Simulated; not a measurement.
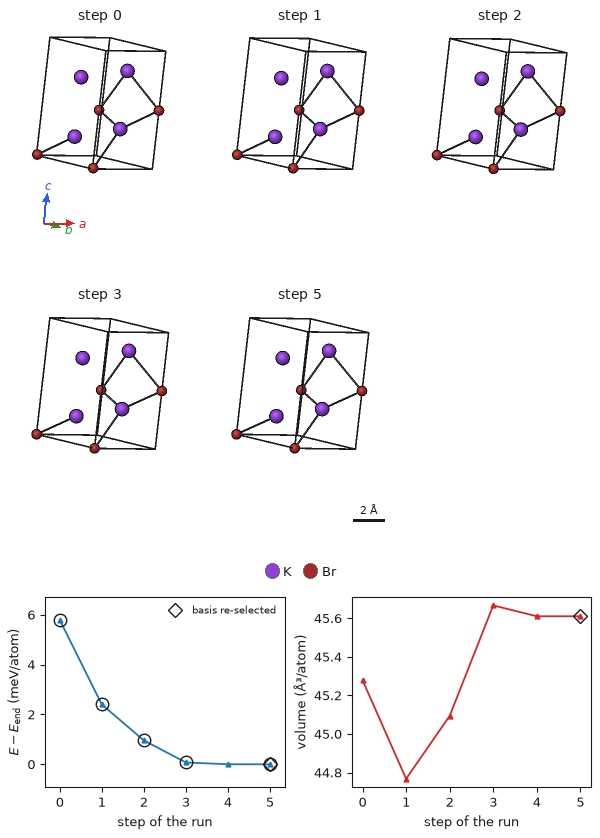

Frames of a relaxation of a crystal of K₂Br (built on the MoSi2 (C11b)_139 type) (coarse preliminary run), marked on the history of the run. Style: ball-and-stick. Shown: the cell of the calculation, reduced to other axes, from a free direction. Lengths and directions refer to the drawn axes.

These are results of DFT PBE, scalar-relativistic, plane waves, PAW, not measurements. Settings: plane-wave cutoff 420 eV; k-point mesh 6 × 4 × 6; occupations gaussian; smearing width 0.1 eV; no spin polarisation; cell and atoms relaxed; force threshold 0.015 eV/Å; at most 120 steps.

> What happens along the run?

A K atom moves most relative to the cell: 0.10 Å along [0 −3 2]. Largest moves by element: K 0.10 Å, Br 0.08 Å. Cell: a 4.110 → 4.155 Å (+1.1 %), b 8.328 → 8.464 Å (+1.6 %), c 8.381 → 8.275 Å (−1.3 %), α 76.1° → 75.9°, β 89.1° → 89.3°, γ 77.5° → 76.1°. Volume +0.7 %. Near-neighbour distances that change, for instance: Br–K 3.334 → 3.537 Å, Br–K 3.700 → 3.578 Å, Br–K 3.643 → 3.523 Å, Br–K 3.423 → 3.538 Å. Among the angles between lasting bonds that change: Br–K–Br 76.6° → 72.0°, Br–K–Br 116.9° → 112.6°, Br–K–Br 76.2° → 72.0°. The space group, which depends on the tolerance, stays P1 (No. 1). Over 4 accepted moves (5 points after the start) the energy falls by 5.8 meV per atom. The largest force component goes from 0.16 to 0.0027 eV/Å. The pressure goes from 0.23 to −0.01 GPa. The SCF was repeated once at an unchanged geometry on a basis and grid sized afresh for the cell, which shifted the energy by less than 0.05 meV per atom at most. Energy changes below include the shifts from bases selected anew. From step 0 to 1: a K atom moves most (0.06 Å), volume −1.1 %, energy −3.4 meV per atom. From step 1 to 2: a Br atom moves most (0.02 Å), volume +0.7 %, energy −1.4 meV per atom. From step 2 to 3: a K atom moves most (0.07 Å), volume +1.3 %, energy −0.9 meV per atom. From step 3 to 5: volume −0.1 %, energy −0.1 meV per atom.

| step | E − E(0), meV/atom | largest force component, eV/Å | pressure, GPa | volume, Å³/atom | note |
| --- | --- | --- | --- | --- | --- |
| 0 | 0.00 | 0.1597 | 0.23 | 45.279 |  |
| 1 | -3.39 | 0.0604 | 0.20 | 44.768 |  |
| 2 | -4.83 | 0.0244 | 0.10 | 45.094 |  |
| 3 | -5.72 | 0.0149 | 0.00 | 45.667 |  |
| 4 | -5.79 | 0.0027 | -0.01 | 45.611 |  |
| 5 | -5.80 | 0.0027 | -0.01 | 45.611 | same geometry, new basis |

Time and hardware: the PBE cell relaxation behind this (6 atoms in its input) took 2.9 min (wall time) on one thread of Intel Xeon 6975P-C (Granite Rapids), with a peak memory of 0.81 GiB. The command was `dft run input.yaml --threads 1 --pin off --max-ram 2560MiB --backend cpu --events-out ev --progress --plain --runs-dir out`. The host was shared with other jobs. The program was a development build.
